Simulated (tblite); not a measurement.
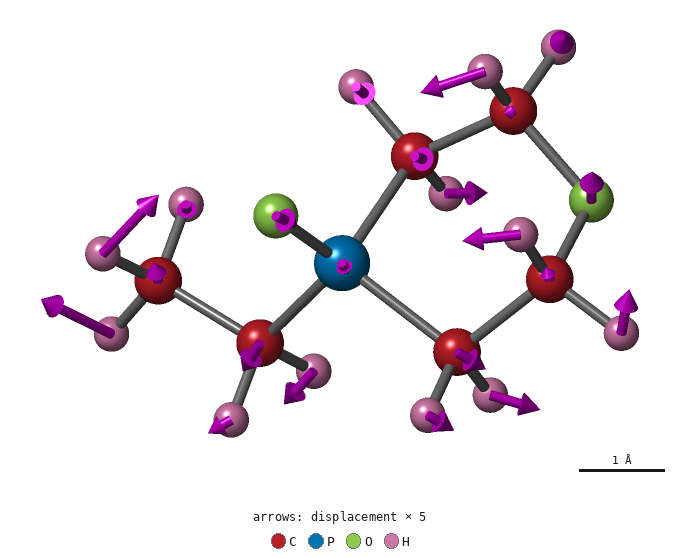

This is a relaxation of C6H13O2P. The starting structure is drawn; purple arrows show the displacements, 5 times their true length. The two geometries are superimposed by the best rigid fit.

Style: ball-and-stick. Shown at a tilt.

Level of theory: tblite, GFN2-xTB geometry optimisation, gas phase. 

Q: Atoms of which element are displaced furthest, and by how much?

A: Hydrogen: up to 0.24 Å, against 0.12 Å for oxygen.

Q: What did the optimiser do to the structure, and how much energy did it gain?

A: After 54 geometry steps the energy has fallen by 25.3 kJ/mol. The atom that moves furthest after the best rigid fit is an H atom (0.24 Å). Largest moves by element: H 0.24 Å, O 0.12 Å, C 0.10 Å, P 0.04 Å. Among the contacts that change: C–P 1.767 → 1.843 Å, O–P 1.516 → 1.468 Å, C–P 1.795 → 1.840 Å, C–O 1.426 → 1.407 Å. Bond angles that change, for instance: C–C–P 114.5° → 108.8°, C–C–H 111.9° → 108.7°, P–C–C 109.2° → 106.0°. The run took 0.47 s on 1 thread of Arm Neoverse V1, with other jobs on the host.
